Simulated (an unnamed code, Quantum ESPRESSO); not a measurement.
# TiZn in the Bh ordering: electron–phonon coupling with Quantum ESPRESSO, part 2 of 4

Each step names its level of theory.

So far. Step 2 (Tight relaxation): The largest force is now zero by symmetry and the largest stress component 0.0049 GPa. Step 3 (Second program, ground state): With these potentials, mesh and smearing the cell is at -0.36 GPa. The relaxed cell has a = 2.655, c = 4.704 Å (conventional setting).

The structure was built from a prototype and need not be the compound's stable phase.

## 4. Phonons and couplings with ph.x: cold smearing of 0.2 eV

Level of this step: DFT LDA, scalar-relativistic, plane waves, GBRV ultrasoft pseudopotentials (Quantum ESPRESSO).

ph.x gives each mode's frequency and linewidth; λ of a mode follows from Gaussian double-delta sums over the k mesh, here at four widths.

The input, ph.in:

```
phonons and couplings
&inputph
   prefix = 'x'
   outdir = './tmp'
   tr2_ph = 1.0d-15
   fildyn = 'x.dyn'
   fildvscf = 'dvscf'
   ldisp = .true.
   nq1 = 2
   nq2 = 2
   nq3 = 2
   electron_phonon = 'simple'
   el_ph_ngauss = 0
   el_ph_sigma = 0.00734986
   el_ph_nsigma = 4
   alpha_mix(1) = 0.5
   amass(1) = 47.867
   amass(2) = 65.38
/
```

The run is started by

```console
> OMP_NUM_THREADS=1 mpirun -n 4 ph.x -nk 4 -in ph.in > ph.x.log
```

Log:

```text
[banner, memory and clock lines left out]
Program PHONON v.7.5

     ./tmp/x.save/

     IMPORTANT: XC functional enforced from input :
     Exchange-correlation= PZ
                           (   1   1   0   0   0   0   0)
     Any further DFT definition will be discarded
     Please, verify this is what you really want

     G-vector sticks info

     Check: negative core charge=   -0.000004

     negative rho (up, down):  3.074E-04 0.000E+00
     Reading collected, re-writing distributed wavefunctions in ./tmp/

     Dynamical matrices for ( 2, 2, 2)  uniform grid of q-points
     (   4 q-points):
       N         xq(1)         xq(2)         xq(3)
       1   0.000000000   0.000000000   0.000000000
       2   0.000000000   0.000000000  -0.282159200
       3  -0.000000585  -0.577350269   0.000000000
       4  -0.000000585  -0.577350269  -0.282159200

     Number and degeneracy of irreps per q-point
       N         xq(1)         xq(2)         xq(3)   N irreps
Eigenvectors exchange needed    1    3
Eigenvectors exchange needed    3    4
       1   0.000000000   0.000000000   0.000000000       4
        2   2   1   1
       2   0.000000000   0.000000000  -0.282159200       4
        1   1   2   2
       3  -0.000000585  -0.577350269   0.000000000       6
     No degeneracy
       4  -0.000000585  -0.577350269  -0.282159200       6
     No degeneracy

     Saving dvscf to file. Distribute only q points, not irreducible representations.

     Calculation of q =    0.0000000   0.0000000   0.0000000

     phonons and couplings

     bravais-lattice index     =            0
     lattice parameter (alat)  =       5.0168  a.u.
     unit-cell volume          =     193.7744 (a.u.)^3
     number of atoms/cell      =            2
     number of atomic types    =            2
     kinetic-energy cut-off    =      52.0000  Ry
     charge density cut-off    =     416.0000  Ry
     convergence threshold     =      1.0E-15
     beta                      =       0.5000
     number of iterations used =            4
     Exchange-correlation= PZ
                           (   1   1   0   0   0   0   0)

     celldm(1)=    5.01684  celldm(2)=    0.00000  celldm(3)=    0.00000
     celldm(4)=    0.00000  celldm(5)=    0.00000  celldm(6)=    0.00000

     crystal axes: (cart. coord. in units of alat)
               a(1) = (  1.0000 -0.0000  0.0000 )
               a(2) = ( -0.5000  0.8660  0.0000 )
               a(3) = (  0.0000  0.0000  1.7720 )

     reciprocal axes: (cart. coord. in units 2 pi/alat)
               b(1) = (  1.0000  0.5773 -0.0000 )
               b(2) = (  0.0000  1.1547 -0.0000 )
               b(3) = ( -0.0000 -0.0000  0.5643 )

     Atoms inside the unit cell:

     Cartesian axes

     site n.  atom      mass           positions (alat units)
        1  Ti     47.8670   tau(    1) = (    0.00000    0.57735    0.44301  )
        2  Zn     65.3800   tau(    2) = (    0.50000    0.28867    1.32904  )

     Computing dynamical matrix for
                    q = (   0.0000000   0.0000000   0.0000000 )

      7 Sym.Ops. (with q -> -q+G )

     G cutoff =  265.2122  (  27801 G-vectors)     FFT grid: ( 36, 36, 60)
     G cutoff =  132.6061  (   9869 G-vectors)  smooth grid: ( 24, 24, 48)

     number of k points=    54  Marzari-Vanderbilt smearing, width (Ry)=  0.0147

     PseudoPot. # 1 for Ti read from file:
     ./pseudo/Ti.upf
     Pseudo is Ultrasoft + core correction, Zval = 12.0
     Using radial grid of  851 points,  6 beta functions with:
                l(1) =   0
                l(2) =   0
                l(3) =   1
                l(4) =   1
                l(5) =   2
                l(6) =   2
     Q(r) pseudized with  6 coefficients,  rinner =    1.000   1.000   1.000
                                                       1.000   1.000

     PseudoPot. # 2 for Zn read from file:
     ./pseudo/Zn.upf
     Pseudo is Ultrasoft, Zval = 20.0
     Using radial grid of  943 points,  6 beta functions with:
                l(1) =   0
                l(2) =   0
                l(3) =   1
                l(4) =   1
                l(5) =   2
                l(6) =   2
     Q(r) pseudized with  8 coefficients,  rinner =    1.100   1.100   1.100
                                                       1.100   1.100

     Mode symmetry, C_3h (-6)   point group:

     Atomic displacements:
     There are    4 irreducible representations

     Representation     1      2 modes -  To be done

     Representation     2      2 modes -  To be done

     Representation     3      1 modes -  To be done

     Representation     4      1 modes -  To be done

     Alpha used in Ewald sum =   2.8000

     negative rho (up, down):  3.074E-04 0.000E+00

     Representation #   1 modes #   1   2

     Self-consistent Calculation

     Pert. #  1: Fermi energy shift (Ry) =     7.2280E-19     6.2693E-38
     Pert. #  2: Fermi energy shift (Ry) =     1.0119E-18     3.1347E-38

      thresh= 1.000E-02 alpha_mix =  0.500 |ddv_scf|^2 =  1.711E-05

     Pert. #  1: Fermi energy shift (Ry) =    -1.4456E-19     3.9183E-39
     Pert. #  2: Fermi energy shift (Ry) =    -1.4456E-19     1.9592E-39

      thresh= 4.136E-04 alpha_mix =  0.500 |ddv_scf|^2 =  2.148E-06

     Pert. #  1: Fermi energy shift (Ry) =     0.0000E+00    -9.7958E-40
     Pert. #  2: Fermi energy shift (Ry) =    -5.7824E-19    -4.8979E-40

      thresh= 1.465E-04 alpha_mix =  0.500 |ddv_scf|^2 =  5.618E-09

     Pert. #  1: Fermi energy shift (Ry) =    -5.7824E-19    -2.4489E-40
     Pert. #  2: Fermi energy shift (Ry) =    -5.7824E-19    -1.2245E-40

      thresh= 7.495E-06 alpha_mix =  0.500 |ddv_scf|^2 =  6.322E-11

     Pert. #  1: Fermi energy shift (Ry) =    -8.6736E-19     3.8265E-42
     Pert. #  2: Fermi energy shift (Ry) =    -8.6736E-19     1.9132E-42

      thresh= 7.951E-07 alpha_mix =  0.500 |ddv_scf|^2 =  2.330E-12

     Pert. #  1: Fermi energy shift (Ry) =    -8.6736E-19    -9.5662E-43
     Pert. #  2: Fermi energy shift (Ry) =    -1.0119E-18    -4.7831E-43

      thresh= 1.526E-07 alpha_mix =  0.500 |ddv_scf|^2 =  1.390E-13

     Pert. #  1: Fermi energy shift (Ry) =    -2.8912E-19    -3.8265E-42
     Pert. #  2: Fermi energy shift (Ry) =    -1.1565E-18    -1.9132E-42

      thresh= 3.729E-08 alpha_mix =  0.500 |ddv_scf|^2 =  1.267E-15

     Pert. #  1: Fermi energy shift (Ry) =    -5.7824E-19    -1.9132E-42
     Pert. #  2: Fermi energy shift (Ry) =    -1.4456E-18    -9.5662E-43

      thresh= 3.559E-09 alpha_mix =  0.500 |ddv_scf|^2 =  1.072E-16

     End of self-consistent calculation

     Convergence has been achieved

     Representation #   2 modes #   3   4

     Self-consistent Calculation

[...]
1.100   1.100

     atomic species   valence    mass     pseudopotential
     Ti               12.00    47.86700     Ti( 1.00)
     Zn               20.00    65.38000     Zn( 1.00)

      6 Sym. Ops. (no inversion) found

   Cartesian axes

     site n.     atom                  positions (alat units)
         1        Ti     tau(   1) = (   0.0000006   0.5773503   0.4430123  )
         2        Zn     tau(   2) = (   0.5000003   0.2886746   1.3290369  )

     number of k points=   312  Marzari-Vanderbilt smearing, width (Ry)=  0.0147

     Number of k-points >= 100: set verbosity='high' to print them.

     Dense  grid:    27801 G-vectors     FFT dimensions: (  36,  36,  60)

     Smooth grid:     9869 G-vectors     FFT dimensions: (  24,  24,  48)

     Check: negative core charge=   -0.000004

     The potential is recalculated from file :
     ./tmp/_ph0/x.q_4/x.save/charge-density

     negative rho (up, down):  3.074E-04 0.000E+00
     Starting wfcs are   23 atomic +    3 random wfcs

     Band Structure Calculation
     Davidson diagonalization with overlap

     ethr =  3.13E-11,  avg # of iterations = 14.2

     End of band structure calculation

     Number of k-points >= 100: set verbosity='high' to print the bands.

     the Fermi energy is    15.0374 ev

     Writing config to output data dir ./tmp/_ph0/x.q_4/x.save/ :
     XML data file

     phonons and couplings

     bravais-lattice index     =            0
     lattice parameter (alat)  =       5.0168  a.u.
     unit-cell volume          =     193.7744 (a.u.)^3
     number of atoms/cell      =            2
     number of atomic types    =            2
     kinetic-energy cut-off    =      52.0000  Ry
     charge density cut-off    =     416.0000  Ry
     convergence threshold     =      1.0E-15
     beta                      =       0.5000
     number of iterations used =            4
     Exchange-correlation= PZ
                           (   1   1   0   0   0   0   0)

     celldm(1)=    5.01684  celldm(2)=    0.00000  celldm(3)=    0.00000
     celldm(4)=    0.00000  celldm(5)=    0.00000  celldm(6)=    0.00000

     crystal axes: (cart. coord. in units of alat)
               a(1) = (  1.0000 -0.0000  0.0000 )
               a(2) = ( -0.5000  0.8660  0.0000 )
               a(3) = (  0.0000  0.0000  1.7720 )

     reciprocal axes: (cart. coord. in units 2 pi/alat)
               b(1) = (  1.0000  0.5773 -0.0000 )
               b(2) = (  0.0000  1.1547 -0.0000 )
               b(3) = ( -0.0000 -0.0000  0.5643 )

     Atoms inside the unit cell:

     Cartesian axes

     site n.  atom      mass           positions (alat units)
        1  Ti     47.8670   tau(    1) = (    0.00000    0.57735    0.44301  )
        2  Zn     65.3800   tau(    2) = (    0.50000    0.28867    1.32904  )

     Computing dynamical matrix for
                    q = (  -0.0000006  -0.5773503  -0.2821592 )

      3 Sym.Ops. (with q -> -q+G )

     G cutoff =  265.2122  (  27801 G-vectors)     FFT grid: ( 36, 36, 60)
     G cutoff =  132.6061  (   9869 G-vectors)  smooth grid: ( 24, 24, 48)

     number of k points=   312  Marzari-Vanderbilt smearing, width (Ry)=  0.0147

     PseudoPot. # 1 for Ti read from file:
     ./pseudo/Ti.upf
     Pseudo is Ultrasoft + core correction, Zval = 12.0
     Using radial grid of  851 points,  6 beta functions with:
[...]
l(5) =   2
                l(6) =   2
     Q(r) pseudized with  6 coefficients,  rinner =    1.000   1.000   1.000
                                                       1.000   1.000

     PseudoPot. # 2 for Zn read from file:
     ./pseudo/Zn.upf
     Pseudo is Ultrasoft, Zval = 20.0
     Using radial grid of  943 points,  6 beta functions with:
                l(1) =   0
                l(2) =   0
                l(3) =   1
                l(4) =   1
                l(5) =   2
                l(6) =   2
     Q(r) pseudized with  8 coefficients,  rinner =    1.100   1.100   1.100
                                                       1.100   1.100

     Atomic displacements:
     There are    6 irreducible representations

     Representation     1      1 modes -  To be done

     Representation     2      1 modes -  To be done

     Representation     3      1 modes -  To be done

     Representation     4      1 modes -  To be done

     Representation     5      1 modes -  To be done

     Representation     6      1 modes -  To be done

     Alpha used in Ewald sum =   2.8000

     negative rho (up, down):  3.074E-04 0.000E+00

     Representation #   1 mode #   1

     Self-consistent Calculation

[...]
End of self-consistent calculation

     Convergence has been achieved

     Representation #   2 mode #   2

     Self-consistent Calculation

[...]
End of self-consistent calculation

     Convergence has been achieved

     Representation #   3 mode #   3

     Self-consistent Calculation

[...]
End of self-consistent calculation

     Convergence has been achieved

     Representation #   4 mode #   4

     Self-consistent Calculation

[...]
End of self-consistent calculation

     Convergence has been achieved

     Representation #   5 mode #   5

     Self-consistent Calculation

[...]
End of self-consistent calculation

     Convergence has been achieved

     Representation #   6 mode #   6

     Self-consistent Calculation

[...]
thresh= 6.842E-04 alpha_mix =  0.500 |ddv_scf|^2 =  1.673E-06

      thresh= 1.293E-04 alpha_mix =  0.500 |ddv_scf|^2 =  1.499E-07

      thresh= 3.871E-05 alpha_mix =  0.500 |ddv_scf|^2 =  2.261E-08

      thresh= 1.504E-05 alpha_mix =  0.500 |ddv_scf|^2 =  9.808E-10

      thresh= 3.132E-06 alpha_mix =  0.500 |ddv_scf|^2 =  4.934E-11

      thresh= 7.025E-07 alpha_mix =  0.500 |ddv_scf|^2 =  2.469E-12

      thresh= 1.571E-07 alpha_mix =  0.500 |ddv_scf|^2 =  2.598E-14

      thresh= 1.612E-08 alpha_mix =  0.500 |ddv_scf|^2 =  9.234E-16

     End of self-consistent calculation

     Convergence has been achieved

     Number of q in the star =    3
     List of q in the star:
          1  -0.000000585  -0.577350269  -0.282159200
          2  -0.499999708   0.288675641  -0.282159200
          3   0.500000292   0.288674628  -0.282159200

     Diagonalizing the dynamical matrix

     q = (   -0.000000585  -0.577350269  -0.282159200 )

 **************************************************************************
     freq (    1) =       3.401487 [THz] =     113.461388 [cm-1]
     freq (    2) =       3.822837 [THz] =     127.516104 [cm-1]
     freq (    3) =       5.146936 [THz] =     171.683290 [cm-1]
     freq (    4) =       5.402909 [THz] =     180.221644 [cm-1]
     freq (    5) =       6.203451 [THz] =     206.924868 [cm-1]
     freq (    6) =       7.443959 [THz] =     248.303743 [cm-1]
 **************************************************************************

     Gaussian Broadening:   0.007 Ry, ngauss=   0
     DOS =  5.130396 states/spin/Ry/Unit Cell at Ef= 15.063097 eV
     double delta at Ef =163.910084
[...]
Gaussian Broadening:   0.015 Ry, ngauss=   0
     DOS =  6.050057 states/spin/Ry/Unit Cell at Ef= 15.046503 eV
     double delta at Ef =119.729029
[...]
Gaussian Broadening:   0.022 Ry, ngauss=   0
     DOS =  7.600371 states/spin/Ry/Unit Cell at Ef= 15.031422 eV
     double delta at Ef =159.418403
[...]
lambda(    5)=  0.3349   gamma=   93.54 GHz
     lambda(    6)=  0.1308   gamma=   52.59 GHz

     Gaussian Broadening:   0.029 Ry, ngauss=   0
     DOS =  9.152957 states/spin/Ry/Unit Cell at Ef= 15.025898 eV
     double delta at Ef =213.484376
     lambda(    1)=  0.0135   gamma=    1.36 GHz
     lambda(    2)=  0.5082   gamma=   64.92 GHz
     lambda(    3)=  0.0485   gamma=   11.23 GHz
     lambda(    4)=  0.3908   gamma=   99.71 GHz
     lambda(    5)=  0.3668   gamma=  123.38 GHz
     lambda(    6)=  0.1424   gamma=   68.96 GHz
```

Hardware: 4 MPI ranks of Arm Neoverse V2, shared host.

This step gave:

* highest frequency, solved or plainly interpolated: 257.2 cm⁻¹
* omega log against width: 22.34, 21.01, 20.9, 20.95 meV, at widths 0.1 to 0.4 eV

As ph.x prints them, no sum rule imposed; at the zone centre the sum is no linewidth. Double-delta sums:

| q1 | q2 | q3 | star | mode | omega (meV) | lambda_q, sigma 0.1 eV | lambda_q, sigma 0.2 eV | lambda_q, sigma 0.3 eV | lambda_q, sigma 0.4 eV | half width at sigma 0.2 (meV) |
| --- | --- | --- | --- | --- | --- | --- | --- | --- | --- | --- |
| 0 | 0 | 0 | 1 | 1 | -1.956 | 0 | 0 | 0 | 0 | 0 |
| 0 | 0 | 0 | 1 | 2 | -1.671 | 0 | 0 | 0 | 0 | 0 |
| 0 | 0 | 0 | 1 | 3 | -1.671 | 0 | 0 | 0 | 0 | 0 |
| 0 | 0 | 0 | 1 | 4 | 15.86 | 0.153 | 0.094 | 0.0519 | 0.039 | 0.033 |
| 0 | 0 | 0 | 1 | 5 | 15.86 | 0.153 | 0.094 | 0.0519 | 0.039 | 0.033 |
| 0 | 0 | 0 | 1 | 6 | 31.89 | 0 | 1.00e-4 | 0.0014 | 0.0041 | 1.24e-4 |
| 0 | 0 | 0.5 | 1 | 1 | 9.46 | 0 | 0.0018 | 0.02 | 0.036 | 2.48e-4 |
| 0 | 0 | 0.5 | 1 | 2 | 9.46 | 0 | 0.0018 | 0.02 | 0.036 | 2.48e-4 |
| 0 | 0 | 0.5 | 1 | 3 | 12.19 | 1.00e-4 | 0.0114 | 0.0262 | 0.0428 | 0.002357 |
| 0 | 0 | 0.5 | 1 | 4 | 12.19 | 1.00e-4 | 0.0114 | 0.0262 | 0.0428 | 0.002357 |
| 0 | 0 | 0.5 | 1 | 5 | 21.21 | 0 | 0.0019 | 0.0088 | 0.0136 | 0.001199 |
| 0 | 0 | 0.5 | 1 | 6 | 26.61 | 0 | 8.00e-4 | 0.0076 | 0.0149 | 7.86e-4 |
| 0 | 0.5 | 0 | 3 | 1 | 12.18 | 0.2832 | 0.1761 | 0.1723 | 0.1718 | 0.03652 |
| 0 | 0.5 | 0 | 3 | 2 | 17.46 | 0 | 0.0058 | 0.0312 | 0.0513 | 0.002481 |
| 0 | 0.5 | 0 | 3 | 3 | 22.75 | 0.1841 | 0.3534 | 0.3508 | 0.3293 | 0.2555 |
| 0 | 0.5 | 0 | 3 | 4 | 22.79 | 0.0524 | 0.3368 | 0.5135 | 0.5753 | 0.2445 |
| 0 | 0.5 | 0 | 3 | 5 | 24.14 | 0.0235 | 0.0561 | 0.0807 | 0.0888 | 0.04566 |
| 0 | 0.5 | 0 | 3 | 6 | 31.26 | 0 | 0.0114 | 0.0621 | 0.102 | 0.01551 |
| 0 | 0.5 | 0.5 | 3 | 1 | 14.07 | 0.0324 | 0.01 | 0.0099 | 0.0135 | 0.002771 |
| 0 | 0.5 | 0.5 | 3 | 2 | 15.81 | 0.0097 | 0.3529 | 0.4898 | 0.5082 | 0.1232 |
| 0 | 0.5 | 0.5 | 3 | 3 | 21.29 | 0.1773 | 0.0546 | 0.0432 | 0.0485 | 0.03457 |
| 0 | 0.5 | 0.5 | 3 | 4 | 22.34 | 0.0212 | 0.3753 | 0.4134 | 0.3908 | 0.2618 |
| 0 | 0.5 | 0.5 | 3 | 5 | 25.66 | 0.0052 | 0.2227 | 0.3349 | 0.3668 | 0.2048 |
| 0 | 0.5 | 0.5 | 3 | 6 | 30.79 | 0.5987 | 0.1829 | 0.1308 | 0.1424 | 0.2422 |

Mean over the q mesh without its centre; few wavevectors enter, so none of the widths can be taken as converged. Coupling constant λ, lambda against Gaussian width:

| Gaussian width (eV) | coupling constant λ, lambda |
| --- | --- |
| 0.100 | 0.595 |
| 0.200 | 0.920 |
| 0.300 | 1.14 |
| 0.400 | 1.22 |

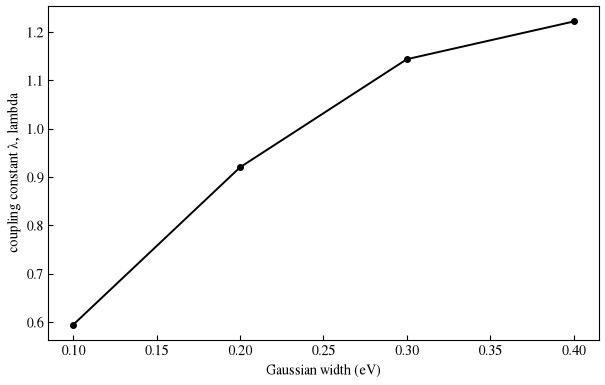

Coupling constant λ, lambda against Gaussian width.

λ runs from 0.595 at 0.1 eV to 1.22 at 0.4 eV.

(Part 2 of 4 ends here.)

[Logs are printed without paths, hosts, clocks, repeated set-up lines and the standing remarks that a program may print on its own settings, such as how far it seeks lower states.]

[Hosts, paths, dates, database ids (printed as entryN), source tags and the programs' standing remarks are cut or masked in the printed files.]
